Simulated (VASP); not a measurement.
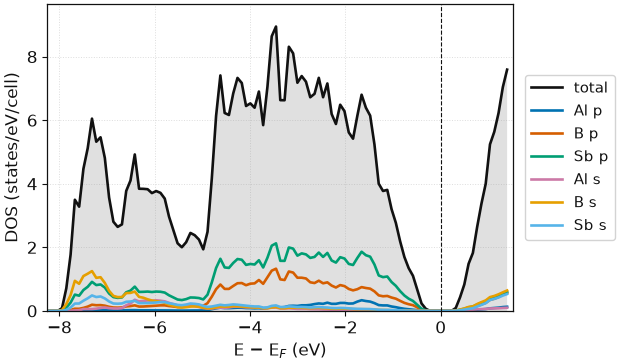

Density of states. Energies are counted from the Fermi level. The partial curves are projected inside the PAW spheres; the rest of the total lies in parts that aren't drawn and between the spheres.

The material is AlB₂Sb₃, space group Cc, 12 atoms in the primitive cell; a = 6.88 Å, b = 6.88 Å, c = 6.79 Å, α = 99.18°, β = 99.18°, γ = 120.24°.

VASP 6.6.1; PBE, VASP PAW PBE potentials, release 64 (Al, B, Sb), no spin polarisation, no spin-orbit coupling, 6×6×6 k mesh in the self-consistent step, 520 eV cutoff, Gaussian smearing of 0.1 eV.

Is there a gap at the Fermi level, and how wide?

Answer. There is a gap; over the k points computed it is 0.50 eV.

Which states form the top of the valence band?

Answer. By projected weight, the top eV of the valence band is Sb p (57 %) and B p (28 %).

The density of states was taken on a 9×9×9 mesh with the tetrahedron method. Spin-orbit coupling is left out, which matters for Sb. LDA, GGA and most meta-GGA functionals understate gaps. The cell was built by a generator and needn't be a form met in nature.

The VASP run behind this (12 atoms in its input) took 5.1 min of wall time on 4 MPI ranks of Intel Xeon 6975P-C (Granite Rapids). Launch command: `mpirun -np 4 vasp_std > vasp.out`. The host was shared with other jobs.
